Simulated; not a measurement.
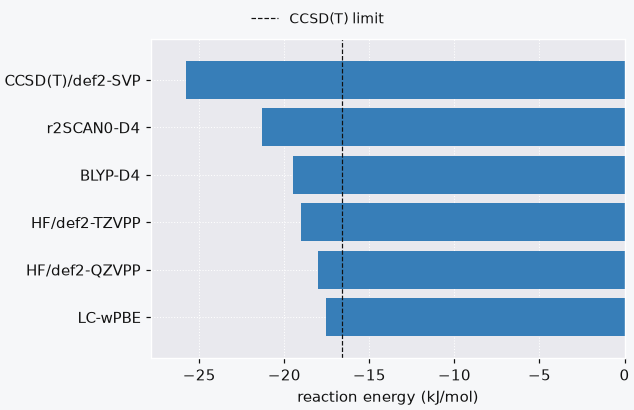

Electronic reaction energy of GeAsH₅O (O[AsH][GeH3]) + C₂H₆Te₂ (C[Te][Te]C) → CH₅AsOTe (C[Te][AsH]O) + CH₆GeTe (C[Te][GeH3]) (SMILES in brackets) at several levels (functionals in def2-TZVPP unless a basis is named), isolated molecules at PBE0-D4 triple-zeta geometries, minima by their frequencies, no zero-point or thermal terms. The line is frozen-core CCSD(T) at the basis limit (MP2 extrapolated from triple and quadruple zeta, plus CCSD(T) less MP2 in a smaller set). No dispersion term is added to LC-wPBE. The distance of CCSD(T)/def2-SVP to the limit includes basis error. Core potentials past Kr.

What range do the values span, the line included?

Answer. From −25.8 kJ/mol (CCSD(T)/def2-SVP) to −16.6 kJ/mol (CCSD(T) limit).

Give the values.

Answer.
| level | kJ/mol | less CCSD(T) limit |
| --- | --- | --- |
| CCSD(T)/def2-SVP | −25.8 | −9.2 |
| r2SCAN0-D4 | −21.3 | −4.7 |
| BLYP-D4 | −19.5 | −2.9 |
| HF/def2-TZVPP | −19.0 | −2.5 |
| HF/def2-QZVPP | −18.0 | −1.4 |
| LC-wPBE | −17.5 | −1.0 |
| CCSD(T) limit | −16.6 | 0.0 |

Note: no scalar relativity up to krypton; outer-core shells are correlated without core-valence functions, which makes the correlated values less sure; spin-orbit coupling is left out, and with Te it can shift these values; one conformer of each flexible molecule.
